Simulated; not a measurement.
**Mo2C(OH)2 MXene monolayer in a perpendicular field**

Aim: how the Mo2C(OH)2 MXene monolayer screens a field along its normal, and what the field does to its bands. A positive field points along +c.

Program: an electronic-structure code. Level of theory: plane-wave DFT, PBE-D4, built-in PAW, in the first sound run; inputs show where later runs differ. Results are calculated unless marked as measured.

## (1) Starting point

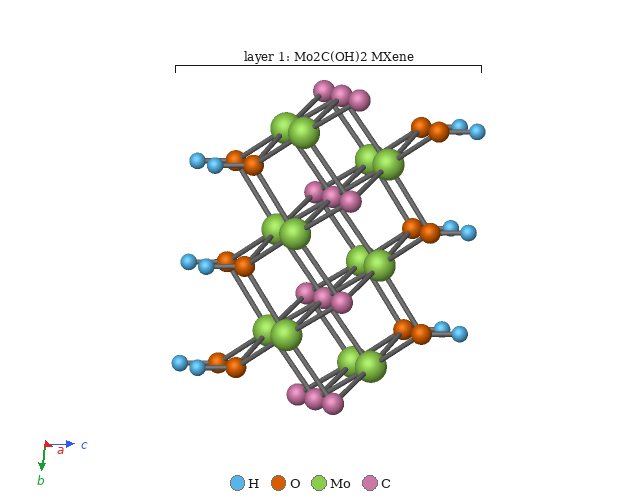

Start, viewed from the side, with the c axis across the page; hydrogen blue, oxygen orange, molybdenum green, carbon pink. 2×3×1 cells are drawn. Some periodic images of atoms are drawn too.

The cell holds 7 atoms: 2 H, 2 O, 2 Mo and 1 C. Cell: a = 3.025 Å, b = 3.025 Å, c = 43.979 Å, α = 90.0°, β = 90.0°, γ = 120.0°. Vacuum lies along c.

## (2) Relaxation

The starting cell is a guess, so the in-plane lattice and the atoms are relaxed first, with the slab cut off from its images along the normal.

input.yaml

```yaml
crystal:
  lattice:
    - [3.024736, 0.0, 0.0]
    - [-1.512368, 2.6194982157, 0.0]
    - [0.0, 0.0, 43.9790393164]
  atoms:
    - { symbol: H, position: [0.3333333333, 0.6666666667, 0.4263394629] }
    - { symbol: O, position: [0.3333333333, 0.6666666667, 0.4486228055] }
    - { symbol: Mo, position: [0.6666666667, 0.3333333333, 0.4728625214] }
    - { symbol: C, position: [0.0, 0.0, 0.5] }
    - { symbol: Mo, position: [0.3333333333, 0.6666666667, 0.5271374786] }
    - { symbol: O, position: [0.6666666667, 0.3333333333, 0.5513771945] }
    - { symbol: H, position: [0.6666666667, 0.3333333333, 0.5736605371] }
  periodic: [true, true, false]
kpoints:
  mp_grid: { grid: [12, 12, 1] }
hamiltonian:
  xc: pbe
  dispersion: d4
scf:
  occupations: { method: fermi_dirac, width: 0.05 }
  convergence: { dr2_threshold: 1.0e-09 }
relax:
  f_tol: 0.004
  max_steps: 90
  cell: {}
output:
  write_potential: true
  write_density: true
  volumetric_format: npy
```

Run with:

```
> dft run input.yaml --threads 4 --pin off --max-ram 6144MiB --backend cpu --events-out ev --progress --plain --runs-dir out
```

Numbers of over 12 decimals in the logs are rounded to 6 here.

Log:

```text
Warning: relax.cell: scf.convergence.dr2_threshold = 1e-9 eV is looser than the 2.57771121063e-10 eV advised for a relaxation that steers and ends on the stress (1e-10 eV for each atom of the cell: 7, times the square of relax.cell.stress_2d_tol = 0.05 N/m over 16.5 Å (the atoms' height at the walk's start and 5 Å past either face), 3.034e-2 GPa, over a crystal's default 0.05). What an SCF threshold leaves in a stress goes as its square root, and in the free energy as the threshold itself, and one threshold admits the most on a small cell: [figures from the program's tests cut] Set scf.convergence.dr2_threshold to 2.57771121063e-10 eV or tighter. [rest of the remark cut]
Engine: dft, x86_64-unknown-linux-gnu
Pseudopotentials: kind: paw
Pseudopotential: H, paw, valence charge 1, recommended cutoff 420 eV (normal), H.paw
Pseudopotential: O, paw, valence charge 6, recommended cutoff 420 eV (normal), O.paw
Pseudopotential: Mo, paw, valence charge 14, recommended cutoff 420 eV (normal), Mo.paw
Pseudopotential: C, paw, valence charge 4, recommended cutoff 420 eV (normal), C.paw
Functional definition: PBE
  parameter kappa = 0.804
  parameter beta = 0.066725
  exchange = pbe_x(kappa = kappa, mu = beta*pi^2/3)
  correlation = pbe_c(beta = beta)
Crystal: 7 atoms, lattice volume = 348.459 Å³
Basis set: ecut = 420 eV, 6687 PW (Γ), exchange–correlation on 48×48×600 points (8 copies of the dense FFT grid, shifted against one another)
Bands: 30, of which v1, the nominal top of the filled ones, is band 23 counted from 1 (22 counted from 0)
Symmetry: 12 space group operations
Space group: P-3m1 (ITA 164), of the structure as read, at distance tolerance 7.0e-5 Å
k-points: 19 of 144
Non-local potential: H, projectors of the file, l = 0: 2, l = 1: 1
Non-local potential: O, projectors of the file, l = 0: 2, l = 1: 2, l = 2: 1
Non-local potential: Mo, projectors of the file, l = 0: 3, l = 1: 2, l = 2: 2, l = 3: 1
Non-local potential: C, projectors of the file, l = 0: 2, l = 1: 2, l = 2: 1
PAW form: soft (Blöchl's): semilocal exchange-correlation on the pseudo side does not see the compensation charge
PAW one-centre angular grid: H, 110 points (default); XC on 64 Gauss nodes
PAW one-centre angular grid: O, 110 points (default); XC on 64 Gauss nodes
PAW one-centre angular grid: Mo, 590 points (default); XC on 64 Gauss nodes
PAW one-centre angular grid: C, 110 points (default); XC on 64 Gauss nodes
Initial density: superposition of atomic densities (neutral atoms: chi_scale 0, normalization atom), corrected by the library's trained network
Initial wavefunctions: pseudopotential atomic-orbital guess
Functional: x = pbe(κ = 0.804, μ = 0.219515), c = pbe(β = 0.066725)
SCF iter   1: F=—  HF=-11328.306442 eV  |F-HF|=—  |Δ(HF+E_count)|=         —  Δρ=4.97e-3  dr2=7.03e-1  ethr=1.77e-3  ⟨swp⟩=13.3  Hψ=4272  notcnv=0
preconditioner: auto → LDOS  [metal: Δε(μ)=0.032 eV  Ē_g=10.758 eV  σ=0.050 eV  W_gap=0.16  n_scr=26 (ndim 8)  ℏωp=10.9 eV  f_vac=0.791  D(μ)=6.52/eV (n_scr^D=24)  β→1.0]
SCF iter   2: F=—  HF=-11328.264198 eV  |F-HF|=—  |Δ(HF+E_count)|=   4.22e-2  Δρ=2.17e-3  dr2=1.92e-1  ethr=1.53e-3  ⟨swp⟩=2.8  Hψ=859  notcnv=0  defer=2
SCF iter   3: F=—  HF=-11328.251250 eV  |F-HF|=—  |Δ(HF+E_count)|=   1.29e-2  Δρ=1.70e-3  dr2=3.15e-2  ethr=4.16e-4  ⟨swp⟩=3.7  Hψ=831  notcnv=0  defer=2
SCF iter   4: F=—  HF=-11328.249035 eV  |F-HF|=—  |Δ(HF+E_count)|=   2.22e-3  Δρ=4.42e-4  dr2=1.13e-3  ethr=6.84e-5  ⟨swp⟩=3.4  Hψ=1007  notcnv=0  defer=2
SCF iter   5: F=—  HF=-11328.249190 eV  |F-HF|=—  |Δ(HF+E_count)|=   1.55e-4  Δρ=1.06e-4  dr2=5.72e-5  ethr=2.46e-6  ⟨swp⟩=3.3  Hψ=1278  notcnv=0  defer=2
SCF iter   6: F=—  HF=-11328.249294 eV  |F-HF|=—  |Δ(HF+E_count)|=   1.04e-4  Δρ=5.62e-5  dr2=1.87e-5  ethr=1.24e-7  ⟨swp⟩=3.6  Hψ=1277  notcnv=0  defer=2
SCF iter   7: F=—  HF=-11328.249300 eV  |F-HF|=—  |Δ(HF+E_count)|=   6.07e-6  Δρ=3.56e-5  dr2=4.71e-6  ethr=4.06e-8  ⟨swp⟩=3.1  Hψ=1102  notcnv=0  defer=2
SCF iter   8: F=—  HF=-11328.249296 eV  |F-HF|=—  |Δ(HF+E_count)|=   4.29e-6  Δρ=1.40e-5  dr2=2.30e-6  ethr=1.02e-8  ⟨swp⟩=2.9  Hψ=1004  notcnv=0  defer=2
SCF iter   9: F=—  HF=-11328.249275 eV  |F-HF|=—  |Δ(HF+E_count)|=   2.09e-5  Δρ=4.28e-6  dr2=1.13e-7  ethr=5.00e-9  ⟨swp⟩=3.1  Hψ=911  notcnv=0  defer=2
SCF iter  10: F=—  HF=-11328.249275 eV  |F-HF|=—  |Δ(HF+E_count)|=   5.04e-8  Δρ=1.39e-6  dr2=8.43e-9  ethr=2.45e-10  ⟨swp⟩=3.7  Hψ=1286  notcnv=0  defer=2
SCF iter  11: F=-11328.249275 eV  HF=-11328.249275 eV  |F-HF|=1.57e-9  |Δ(HF+E_count)|=   2.68e-8  Δρ=4.54e-7  dr2=4.83e-10  ethr=2.17e-12  ⟨swp⟩=11.3  Hψ=5537  notcnv=0
SCF 1 converged in 11 iterations: F = -11328.249275 eV  dr2 = 4.83e-10
  greatest PAW one-centre occupation: 0.998 electrons in one spin orbital (limit 2), on the Mo atom at site 4 (counted from 0), in its partial waves of l = 0
relax step   1: F+E_penalty+E_count = -11328.24927471 eV  Δ(F+E_penalty+E_count) = +0.000e0 eV  max|allowed force component| = 3.973e0 eV/Å  Δτ_max = 0.0000 Å  P = +18.303 N/m  Ω = 348.459 Å³  fix = [c, alpha, beta]  reactions: c +0.000 N/m  (11 SCF iters, accepted)
Crystal: 7 atoms, lattice volume = 353.838 Å³
Basis set: ecut = 420 eV, 6855 PW (Γ), exchange–correlation on 48×48×600 points (8 copies of the dense FFT grid, shifted against one another)
Initial density: handed on by an earlier stage of this run
Initial wavefunctions: those handed on with the density
SCF iter   1: F=—  HF=-11329.653115 eV  |F-HF|=—  |Δ(HF+E_count)|=         —  Δρ=2.05e-2  dr2=1.70e0  ethr=3.10e-3  ⟨swp⟩=14.5  Hψ=3401  notcnv=0
preconditioner: auto → LDOS  [metal: Δε(μ)=0.062 eV  Ē_g=8.188 eV  σ=0.050 eV  W_gap=0.30  n_scr=26 (ndim 8)  ℏωp=10.1 eV  f_vac=0.774  D(μ)=5.61/eV (n_scr^D=22)  β→1.0]
SCF iter   2: F=—  HF=-11329.472566 eV  |F-HF|=—  |Δ(HF+E_count)|=   1.81e-1  Δρ=5.93e-3  dr2=1.66e-1  ethr=3.10e-3  ⟨swp⟩=3.5  Hψ=1304  notcnv=0  defer=4
SCF iter   3: F=—  HF=-11329.444914 eV  |F-HF|=—  |Δ(HF+E_count)|=   2.77e-2  Δρ=1.64e-3  dr2=1.36e-2  ethr=3.60e-4  ⟨swp⟩=2.9  Hψ=1160  notcnv=0  defer=4
SCF iter   4: F=—  HF=-11329.442575 eV  |F-HF|=—  |Δ(HF+E_count)|=   2.34e-3  Δρ=7.82e-4  dr2=4.71e-3  ethr=2.96e-5  ⟨swp⟩=3.2  Hψ=1331  notcnv=0  defer=4
SCF iter   5: F=—  HF=-11329.442230 eV  |F-HF|=—  |Δ(HF+E_count)|=   3.45e-4  Δρ=2.92e-4  dr2=4.87e-4  ethr=1.02e-5  ⟨swp⟩=3.2  Hψ=1089  notcnv=0  defer=4
SCF iter   6: F=—  HF=-11329.442196 eV  |F-HF|=—  |Δ(HF+E_count)|=   3.42e-5  Δρ=6.24e-5  dr2=6.83e-5  ethr=1.06e-6  ⟨swp⟩=3.5  Hψ=1244  notcnv=0  defer=4
[...]
[... from here on, the SCF cycles and remarks between the steps are left out ...]
relax step   4: F+E_penalty+E_count = -11329.73535068 eV  Δ(F+E_penalty+E_count) = -2.848e-2 eV  max|allowed force component| = 7.196e-1 eV/Å  Δτ_max = 0.1861 Å  P = +0.696 N/m  Ω = 325.160 Å³  energy of the carried Pulay correction = +1.648e-2 eV  fix = [c, alpha, beta]  reactions: c +0.000 N/m  (10 SCF iters, accepted)
relax step   5: F+E_penalty+E_count = -11329.76959222 eV  Δ(F+E_penalty+E_count) = -3.424e-2 eV  max|allowed force component| = 1.795e-1 eV/Å  Δτ_max = 0.0885 Å  P = -1.029 N/m  Ω = 333.666 Å³  energy of the carried Pulay correction = +1.033e-2 eV  fix = [c, alpha, beta]  reactions: c -0.000 N/m  (11 SCF iters, accepted)
relax step   6: F+E_penalty+E_count = -11329.78250228 eV  Δ(F+E_penalty+E_count) = -1.291e-2 eV  max|allowed force component| = 1.829e-1 eV/Å  Δτ_max = 0.0310 Å  P = -0.411 N/m  Ω = 328.452 Å³  energy of the carried Pulay correction = +1.408e-2 eV  fix = [c, alpha, beta]  reactions: c -0.000 N/m  (10 SCF iters, accepted)
relax step   7: F+E_penalty+E_count = -11329.78310270 eV  Δ(F+E_penalty+E_count) = -6.004e-4 eV  max|allowed force component| = 2.715e-1 eV/Å  Δτ_max = 0.0063 Å  P = +0.369 N/m  Ω = 326.628 Å³  energy of the carried Pulay correction = +1.540e-2 eV  fix = [c, alpha, beta]  (8 SCF iters, rejected (line search))
relax step   8: F+E_penalty+E_count = -11329.78428106 eV  Δ(F+E_penalty+E_count) = -1.779e-3 eV  max|allowed force component| = 7.930e-3 eV/Å  Δτ_max = 0.0032 Å  P = -0.081 N/m  Ω = 327.563 Å³  energy of the carried Pulay correction = +1.472e-2 eV  fix = [c, alpha, beta]  reactions: c -0.000 N/m  (8 SCF iters, accepted)
relax step   9: F+E_penalty+E_count = -11329.78445515 eV  Δ(F+E_penalty+E_count) = -1.741e-4 eV  max|allowed force component| = 1.040e-3 eV/Å  Δτ_max = 0.0007 Å  P = +0.004 N/m  Ω = 327.342 Å³  energy of the carried Pulay correction = +1.488e-2 eV  fix = [c, alpha, beta]  reactions: c +0.000 N/m  (6 SCF iters, accepted)
relax step  10: F+E_penalty+E_count = -11329.77344489 eV  Δ(F+E_penalty+E_count) = +1.101e-2 eV  max|allowed force component| = 2.149e-3 eV/Å  Δτ_max = 0.0000 Å  P = -0.259 N/m  Ω = 327.342 Å³  fix = [c, alpha, beta]  reactions: c -0.000 N/m  stress off target by 2.59e-1 N/m on what of the cell is left free  SCF on the basis re-selected at this cell (its energy is not comparable with the rows above)  (6 SCF iters)
relax step  11: F+E_penalty+E_count = -11329.77414574 eV  Δ(F+E_penalty+E_count) = -7.009e-4 eV  max|allowed force component| = 8.162e-4 eV/Å  Δτ_max = 0.0030 Å  P = -0.010 N/m  Ω = 326.600 Å³  energy of the carried Pulay correction = +5.521e-4 eV  fix = [c, alpha, beta]  reactions: c -0.000 N/m  (7 SCF iters, accepted)
iter 1 solved again at ethr=6.71e-8 eV; its pass at ethr=3.10e-3 eV (dr2=3.09e-5 eV) is discarded
SCF iter   1: F=—  HF=-11329.773725 eV  |F-HF|=—  |Δ(HF+E_count)|=         —  Δρ=8.07e-6  dr2=3.02e-8  ethr=6.71e-8  ⟨swp⟩=7.0  Hψ=7195  notcnv=0
preconditioner: auto → LDOS  [metal: Δε(μ)=0.035 eV  Ē_g=9.997 eV  σ=0.050 eV  W_gap=0.17  n_scr=26 (ndim 8)  ℏωp=11.3 eV  f_vac=0.781  D(μ)=3.55/eV (n_scr^D=18)  β→1.0]
SCF iter   2: F=—  HF=-11329.773635 eV  |F-HF|=—  |Δ(HF+E_count)|=   8.95e-5  Δρ=2.12e-6  dr2=9.66e-9  ethr=6.55e-11  ⟨swp⟩=4.8  Hψ=1903  notcnv=0
SCF iter   3: F=-11329.773635 eV  HF=-11329.773635 eV  |F-HF|=1.73e-9  |Δ(HF+E_count)|=  1.82e-11  Δρ=5.67e-7  dr2=9.71e-10  ethr=2.17e-12  ⟨swp⟩=17.7  Hψ=6094  notcnv=0
SCF 12 converged in 3 iterations: F = -11329.773635 eV  dr2 = 9.71e-10
relax step  12: F+E_penalty+E_count = -11329.77363541 eV  Δ(F+E_penalty+E_count) = +5.103e-4 eV  max|allowed force component| = 6.177e-4 eV/Å  Δτ_max = 0.0000 Å  P = -0.019 N/m  Ω = 326.600 Å³  fix = [c, alpha, beta]  reactions: c -0.000 N/m  stress off target by 1.89e-2 N/m on what of the cell is left free  SCF on the basis re-selected at this cell (its energy is not comparable with the rows above)  (3 SCF iters)
basis re-selected at this cell: Δ(F+E_penalty+E_count) = +5.103e-4 eV, ΔP = -0.009 N/m vs the last step (what re-selecting the basis moved, of the pressure what is left beyond the Pulay correction that the steps carried, after the strain that the cell walked since its last selection, with what the two solves' SCF thresholds leave and, on support functions, any second-order correction that the steps lacked; it is no m [...]
WARN: The output density's exchange-correlation potential varies sharply where the density is thin. Do not read a vacuum level from v_tot or v_xc, or from such a field of the output density. On a cell that repeats whose density bears no net charge and no dipole along the vacuum's axis use v_es (v_loc + v_h of the components); under efield.dipole_correction with no amplitude use v_es + v_field, which holds any externa [...]
SCF converged after 3 iterations
Free energy (F): -11329.773635 eV
Harris-Foulkes:  -11329.773635 eV  (|F-HF|=1.73e-9)
Internal energy: -11329.745077 eV  (E = F + TS)
E sigma→0 (E₀):  -11329.759356 eV
Entropy (-TS):   -0.028559 eV (-4.080 meV/atom)
Fermi energy:    -2.155499 eV
--- Per-component energies (eV) ---
  E_band       = -1022.877653
  E_kinetic    = 1353.927541
  E_local      = -228592.428029  (includes V_loc(G=0)·N_el)
  E_nonlocal   = 412.975932
  E_hartree    = 113449.437876
  E_xc         = -580.158505
  E_vxc        = -728.682099  (∫ρ·V_xc dr)
  E_paw        = -6819.453896  (= ΣΔE_a)
  E_vpaw       = -367.557830  (= ΣTr[D̂ρ^β])
  E_aug_tail   = 0.002638  (compensation charges beyond the density's cutoff)
  E_ewald      = 109447.488576
  E_disp       = -1.537210  (pairwise vdW)
  E_smearing   = -0.028559  (= −TS)
  E_closure    = -0.000000  (closes the sum)
  Σ components = -11329.773635   (vs F -11329.773635, Δ=0.00e0)
--- Forces (eV/Å), atoms counted from 1 ---
  atom   1  H      0.00000000     0.00000000    -0.00038480
  atom   2  O      0.00000000     0.00000000    -0.00061769
  atom   3  Mo     0.00000000     0.00000000     0.00049651
  atom   4  C      0.00000000     0.00000000     0.00000000
  atom   5  Mo    -0.00000000    -0.00000000    -0.00049651
  atom   6  O      0.00000000    -0.00000000     0.00061769
  atom   7  H     -0.00000000    -0.00000000     0.00038480
  max |Σ_I F_I| component: 9.25e-18 eV/Å
--- 2D stress c σ (N/m, compression-positive) ---
       -0.018861       0.000000      -0.000000
        0.000000      -0.018861       0.000000
       -0.000000       0.000000      -0.000000
  P = ½ c Tr σ = -0.0189 N/m
--- Band table (eV; the first three rows and the last of 19) ---
  k-point 0: bands = [... 19 lower, -5.3512, -5.3512, -3.7712, -3.7712, -2.0893, -2.0817, -2.0518, -2.0518, ... 3 higher]
  k-point 1: bands = [... 19 lower, -5.5147, -5.1615, -3.9286, -3.5939, -2.3255, -2.1225, -1.9850, -1.8606, ... 3 higher]
  k-point 2: bands = [... 19 lower, -5.7934, -5.1435, -4.0425, -3.1311, -2.5475, -2.1824, -1.7914, -1.3610, ... 3 higher]
  k-point 18: bands = [... 19 lower, -7.5973, -3.1560, -2.4163, -2.4163, -1.7953, -1.3137, -1.3137, 1.1217, ... 3 higher]
  the weakly bound empty levels are not read free of the cell's end (no_gap_told)
--- Relaxed structure (10 steps of the walk, 9 accepted, 2 SCFs on fresh bases) ---
  F+E_penalty+E_count = -11329.77363541 eV   max|allowed force component| = 6.177e-4 eV/Å   (the final SCF, on the basis selected at the relaxed cell)
  cell:  # Å, volume = 326.6002 Å³
    - [2.928330, 0.0, 0]
    - [-1.464165, 2.536008, 0]
    - [0, 0, 43.9790393164]
  atoms:
    - { symbol: H, position: [0.333333, 0.666667, 0.415539] }
    - { symbol: O, position: [0.333333, 0.666667, 0.437807] }
    - { symbol: Mo, position: [0.666667, 0.333333, 0.470689] }
    - { symbol: C, position: [0, 0, 0.5] }
    - { symbol: Mo, position: [0.333333, 0.666667, 0.529311] }
    - { symbol: O, position: [0.666667, 0.333333, 0.562193] }
    - { symbol: H, position: [0.666667, 0.333333, 0.584461] }
```

Wall time 32 s (4 threads of Intel Xeon Platinum 8488C (Sapphire Rapids), shared host); peak memory 0.83 GiB; 2 min of CPU time.

The steps of the relaxation:

```csv
step,energy less that of the first step (eV),largest force component (eV/Å),volume (Å³)
1,0.0000,3.9734,348.46
2,-1.1929,1.4195,353.84
3,-1.4576,0.5468,343.27
4,-1.4861,0.7196,325.16
5,-1.5203,0.1795,333.67
6,-1.5332,0.1829,328.45
7,-1.5338,0.2715,326.63
8,-1.5350,0.0079,327.56
9,-1.5352,0.0010,327.34
10*,-1.5242,0.0021,327.34
11,-1.5249,0.0008,326.60
12*,-1.5244,0.0006,326.60
```

Relaxation steps marked * repeat the geometry before them on a plane-wave basis chosen anew for their cell, so energy and pressure can jump there. Relaxation step 7 was tried and not accepted.

The run keeps the 12 symmetry operations that it works with, so distortions that break them were not tested.

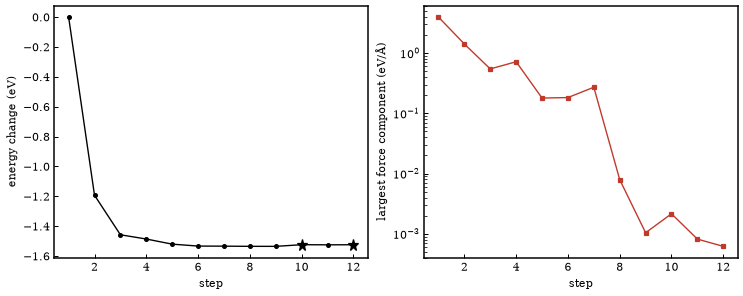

Energy and largest force along the relaxation. Stars mark steps on a basis chosen anew.

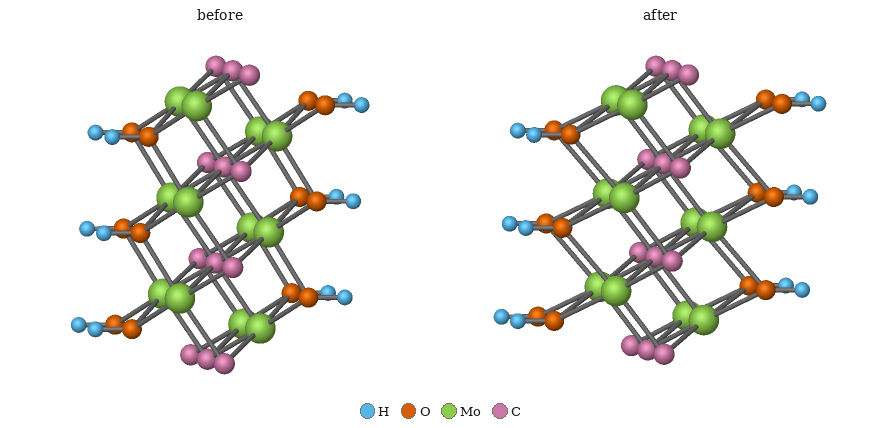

Before and after, at one scale.

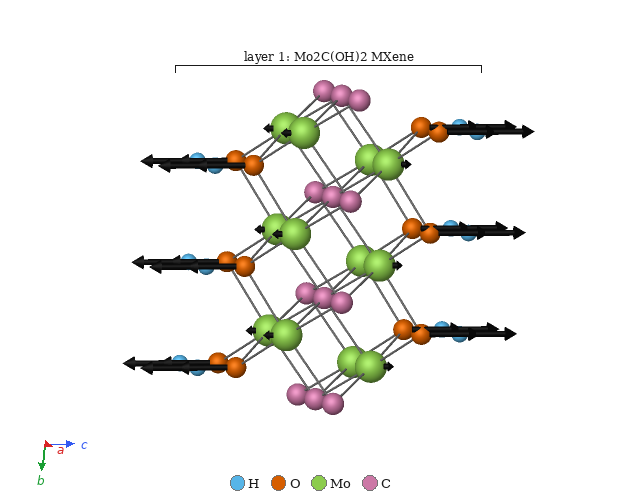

Displacements in the relaxation, exaggerated, measured against the changing cell; the longest in the cell stands for 0.48 Å. 2×3×1 cells are drawn. Some periodic images of atoms are drawn too.

```csv
cell as run,before,after,change
a (Å),3.025,2.928,-3.2 %
b (Å),3.025,2.928,-3.2 %
```

The atoms that moved most (Å, along periodic axes as changes of fractional coordinates times the final cell, across vacuum about the mean position):

```csv
atom,dx,dy,dz,length
O2,0.000,0.000,-0.476,0.476
O6,0.000,0.000,0.476,0.476
H1,0.000,0.000,-0.475,0.475
H7,0.000,0.000,0.475,0.475
Mo5,0.000,0.000,0.096,0.096
Mo3,0.000,0.000,-0.096,0.096
```

Numbers from this step:

| Quantity | Value |
| --- | --- |
| energy at zero smearing | -11329.7594 eV |

The lattice constant a goes from 3.025 to 2.928 Å.

[end of part 1 of 4]

[Logs are printed without paths, hosts, clocks, repeated set-up lines and the standing remarks that a program may print on its own settings, such as how far it seeks lower states.]

[Hosts, paths, dates, database ids (printed as entryN), source tags and the programs' standing remarks are cut or masked in the printed files.]

[Maps of the electrostatic potential energy from the program leave out the sawtooth potential of an applied field or a dipole correction, so their vacuum need not be flat; planar profiles and work functions include it.]
